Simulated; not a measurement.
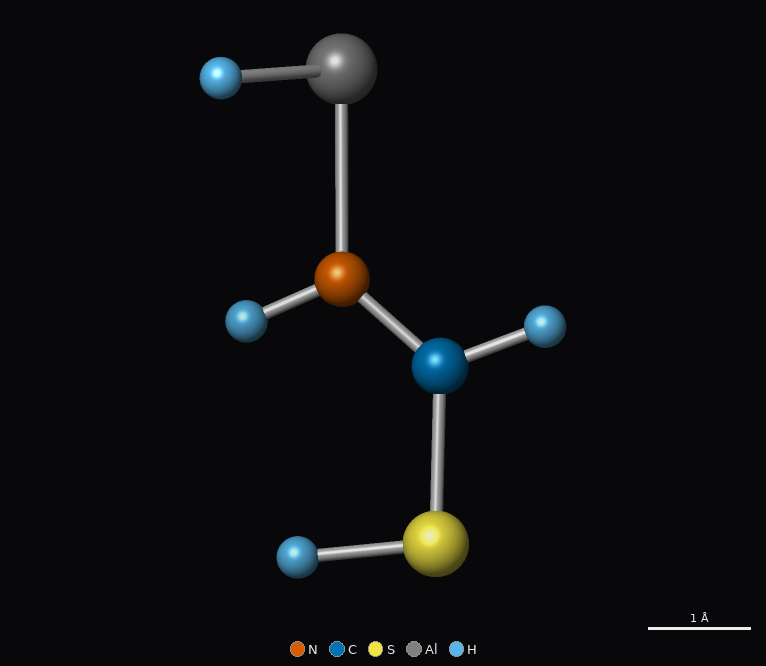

Computed geometry: PBE-D4/def2-SVP optimisation. No frequency run is at hand to confirm it as a minimum.

Describe the molecule.

The molecule is CH₄AlNS. This geometry has C1 symmetry. Coordination: 1 N trigonal planar; 1 C trigonal planar; 1 S bent; 1 Al bent.

Timing: the run behind this (8 atoms in its input) took 53 s on 2 threads of Arm Neoverse V2. The host was shared, so the time is rough. The program was a development build.
